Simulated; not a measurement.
# Layer-resolved density of states of S/Ta(100)

The density of states of S/Ta(100), projected onto the atoms of each layer (PBE, 5 × 5 k-points in the plane). Symbols along the top name the layers, the dashed line is the Fermi level. The brightest or darkest 1 % of values share one colour.

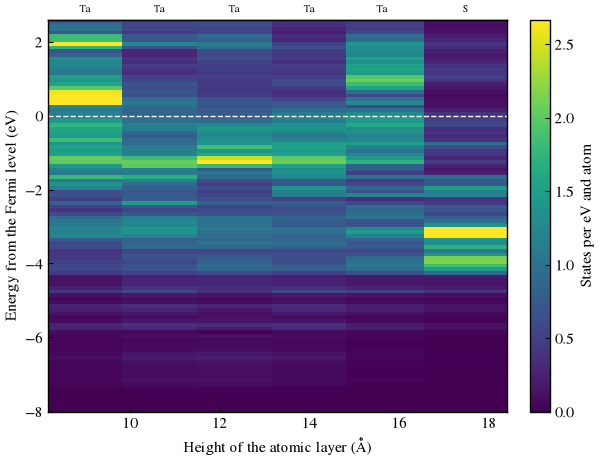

The filled S states in this window gather around −3.4 eV: 58 % of them lie within 0.75 eV of it. Within 1 eV of the Fermi level the Ta layer at 9.0 Å has the most states, 1.78 per eV and atom, and the S layer at 17.5 Å the fewest, 0.34. There is one S atom to 21.9 Å² of surface. S sits on the upper face alone, at bridge sites; whether it would rather sit elsewhere isn't told here. The lower face is bare. Only some of the empty bands were computed, so the map stops below the last of them and may lack states near its top. Spin–orbit coupling is left out.

The run (relaxation of atoms and DOS, PBE, Ta10S, 22 atoms, k-mesh 5×5×1, cutoff 420 eV) took 7.6 min on 4 threads of Arm Neoverse V1, shared host.
